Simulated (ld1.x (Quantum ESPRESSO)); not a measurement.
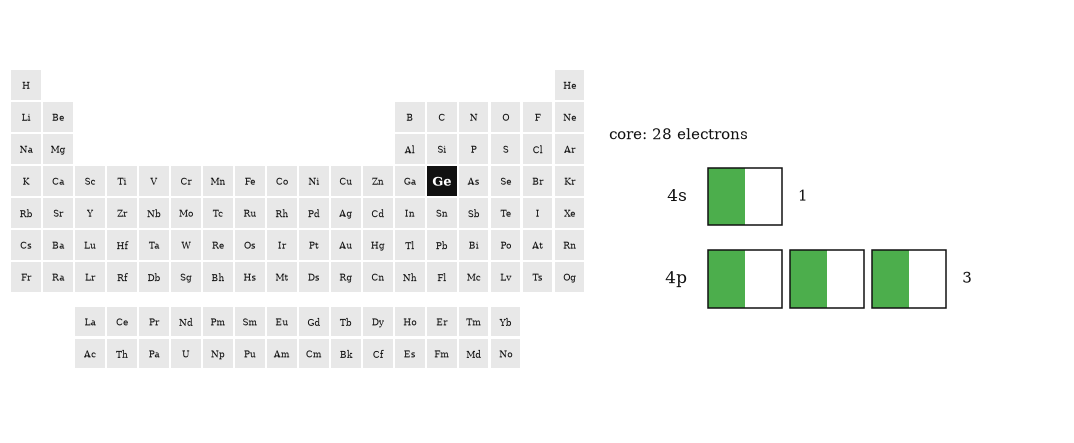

Figure 1. Left, the place of germanium in the periodic table; right, the valence shells of the reference configuration: a box for each of the 2l + 1 orbitals, shaded by the share of the shell that is filled, with the electron count at the right.

## Pseudopotential generation for Ge

Germanium (Ge, Z = 32), core [Ar] 3d10, reference valence 4s1 4p3, valence charge 4. Level asked for: ultrasoft potential, PBEsol, non-relativistic, made with ld1.x (Quantum ESPRESSO) 7.5.

## What the run reported

| quantity | value |
| --- | --- |
| outcome | ended with an error |
| hardware | 1 CPU thread, shared host |

## What went wrong

The generator stopped with the message “chargeps: negative rho”. In words: the spherical valence density built from the smooth waves and the augmentation charge turned negative at some radius.

## Input
```
 &input
   title='Ge', zed=32., rel=0, dft='PBESOL', iswitch=3,
   config='[Ar] 3d10 4s1 4p3 4d-2',
   nld=3, rlderiv=2.15, eminld=-3.0, emaxld=5.0, deld=0.02
 /
 &inputp
   pseudotype=3, tm=.true., lloc=2,
   nlcc=.false.,
   which_augfun='PSQ', rmatch_augfun_nc=.true.,
   file_pseudopw='Ge.UPF', file_wfcaegen='ae.wfc', file_wfcncgen='nc.wfc', file_beta='beta', file_chi='chi', file_wfcusgen='us.wfc'
 /
5
4S  1  0   1.00   0.00  1.15  1.40  0.0
4S  1  0   0.00   0.20  1.15  1.40  0.0
4P  2  1   3.00   0.00  1.60  1.95  0.0
4P  2  1   0.00   2.65  1.60  1.95  0.0
4D  3  2  -2.00   0.25  1.45  1.45  0.0
 &test
   configts(1)='4s1 4p3'
 /
```

Run as:
```bash
ld1.x < Ge.in > Ge.out
```

## Output
```
     Program LD1 v.7.5
     --------------------------- All-electron run ----------------------------

     Ge

     atomic number is 32.00
     dft =PBESOL   lsd =0 sic =0 latt =0  beta=0.20 tr2=1.0E-14
     Exchange-correlation= PBESOL
                           (   1   4  10   8   0   0   0)
     mesh =1207 r(mesh) = 100.41023 a.u. xmin = -7.00 dx = 0.01250
     1 Ry =  13.60569312 eV

     n l     nl                  e(Ry)          e(Ha)          e(eV)
     1 0     1S 1( 2.00)      -793.4856      -396.7428    -10795.9216
     2 0     2S 1( 2.00)       -98.3134       -49.1567     -1337.6217
     2 1     2P 1( 6.00)       -87.5632       -43.7816     -1191.3583
     3 0     3S 1( 2.00)       -12.0750        -6.0375      -164.2890
     3 1     3P 1( 6.00)        -8.5170        -4.2585      -115.8801
     3 2     3D 1(10.00)        -2.3379        -1.1689       -31.8081
     4 0     4S 1( 1.00)        -0.9046        -0.4523       -12.3073
     4 1     4P 1( 3.00)        -0.3377        -0.1689        -4.5947

     final scf error:  5.1E-15 reached in  26 iterations

     Etot =   -4149.714335 Ry,   -2074.857168 Ha,  -56459.739792 eV

     Ekin =    4146.704846 Ry,    2073.352423 Ha,   56418.793611 eV
     Encl =   -9930.567120 Ry,   -4965.283560 Ha, -135112.248767 eV
     Eh   =    1788.230825 Ry,     894.115412 Ha,   24330.119838 eV
     Exc  =    -154.082887 Ry,     -77.041443 Ha,   -2096.404474 eV

     normalization and overlap integrals

     s(1S/1S) =  1.000000  <r> =   0.0479  <r2> =    0.0031  r(max) =   0.0316
     s(2S/2S) =  1.000000  <r> =   0.2140  <r2> =    0.0539  r(max) =   0.1798
     s(2P/2P) =  1.000000  <r> =   0.1854  <r2> =    0.0420  r(max) =   0.1436
     s(3S/3S) =  1.000000  <r> =   0.6355  <r2> =    0.4658  r(max) =   0.5539
     s(3P/3P) =  1.000000  <r> =   0.6519  <r2> =    0.5003  r(max) =   0.5470
     s(3D/3D) =  1.000000  <r> =   0.7307  <r2> =    0.6834  r(max) =   0.5012
     s(4S/4S) =  1.000000  <r> =   2.1205  <r2> =    5.1903  r(max) =   1.7494
     s(4P/4P) =  1.000000  <r> =   2.7866  <r2> =    9.2032  r(max) =   2.1908

     ------------------------ End of All-electron run ------------------------

     --------------------- Generating US pseudopotential ---------------------

      Generating local pot.: lloc=2, matching radius rcloc =   1.4500
      Wfc-us  4S rcutus= 1.397  Estimated cut-off energy=    61.21 Ry
      Wfc-us  4S rcutus= 1.397  Estimated cut-off energy=    21.92 Ry
      Wfc-us  4P rcutus= 1.933  Estimated cut-off energy=    19.62 Ry
      Wfc-us  4P rcutus= 1.933  Estimated cut-off energy=    26.60 Ry

     Q pseudized with Bessel functions
     Expected ecutrho=     144.4801 due to l1=  0   l2=  1

       Warning: n=1, l=0 expected 0 nodes, found 1
       Setting wfc to zero for this iteration
       (This warning will only be printed once per wavefunction)

       Zero norm: self consistency problem; state:  1 (l=  0, j=0.0)

     ------------------- End of pseudopotential generation -------------------

     --------------------------- All-electron run ----------------------------

     Ge

     atomic number is 32.00
     dft =PBESOL   lsd =0 sic =0 latt =0  beta=0.20 tr2=1.0E-14
     Exchange-correlation= PBESOL
                           (   1   4  10   8   0   0   0)
     mesh =1207 r(mesh) = 100.41023 a.u. xmin = -7.00 dx = 0.01250
     1 Ry =  13.60569312 eV

     n l     nl                  e(Ry)          e(Ha)          e(eV)
     1 0     1S 1( 2.00)      -793.4856      -396.7428    -10795.9216
     2 0     2S 1( 2.00)       -98.3134       -49.1567     -1337.6217
     2 1     2P 1( 6.00)       -87.5632       -43.7816     -1191.3583
     3 0     3S 1( 2.00)       -12.0750        -6.0375      -164.2890
     3 1     3P 1( 6.00)        -8.5170        -4.2585      -115.8801
     3 2     3D 1(10.00)        -2.3379        -1.1689       -31.8081
     4 0     4S 1( 1.00)        -0.9046        -0.4523       -12.3073
     4 1     4P 1( 3.00)        -0.3377        -0.1689        -4.5947

     final scf error:  5.1E-15 reached in  26 iterations

     Etot =   -4149.714335 Ry,   -2074.857168 Ha,  -56459.739792 eV

     Ekin =    4146.704846 Ry,    2073.352423 Ha,   56418.793611 eV
     Encl =   -9930.567120 Ry,   -4965.283560 Ha, -135112.248767 eV
     Eh   =    1788.230825 Ry,     894.115412 Ha,   24330.119838 eV
     Exc  =    -154.082887 Ry,     -77.041443 Ha,   -2096.404474 eV

     normalization and overlap integrals

     s(1S/1S) =  1.000000  <r> =   0.0479  <r2> =    0.0031  r(max) =   0.0316
     s(2S/2S) =  1.000000  <r> =   0.2140  <r2> =    0.0539  r(max) =   0.1798
     s(2P/2P) =  1.000000  <r> =   0.1854  <r2> =    0.0420  r(max) =   0.1436
     s(3S/3S) =  1.000000  <r> =   0.6355  <r2> =    0.4658  r(max) =   0.5539
     s(3P/3P) =  1.000000  <r> =   0.6519  <r2> =    0.5003  r(max) =   0.5470
     s(3D/3D) =  1.000000  <r> =   0.7307  <r2> =    0.6834  r(max) =   0.5012
     s(4S/4S) =  1.000000  <r> =   2.1205  <r2> =    5.1903  r(max) =   1.7494
     s(4P/4P) =  1.000000  <r> =   2.7866  <r2> =    9.2032  r(max) =   2.1908

     ------------------------ End of All-electron run ------------------------

     Computing logarithmic derivative in   2.15014
       Zero norm: self consistency problem; state:  1 (l=  0, j=0.0)

 %%%%%%%%%%%%%%%%%%%%%%%%%%%%%%%%%%%%%%%%%%%%%%%%%%%%%%%%%%%%%%%%%%%%%%%%%%%%%%
     Error in routine chargeps (1):
     negative rho
 %%%%%%%%%%%%%%%%%%%%%%%%%%%%%%%%%%%%%%%%%%%%%%%%%%%%%%%%%%%%%%%%%%%%%%%%%%%%%%

     stopping ...
```

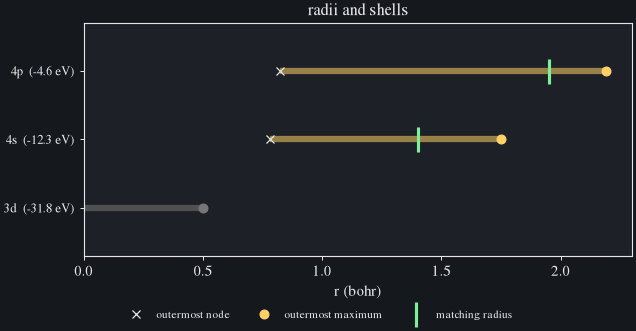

Figure 2. Outer shells of the all-electron reference atom: each bar runs from the outermost node (or the nucleus) to the outermost maximum of u(r); the tick is the radius chosen for the pseudo-wave. Shells without a tick have no pseudo-wave of their own. Levels, nodes and maxima are from ld1.x, non-relativistic.

- Radii against the shells: 4s: 1.40 bohr, between node and maximum; 4p: 1.95 bohr, between node and maximum.

The calculation behind this lasted 0.25 s of wall time on one thread (processor not recorded).
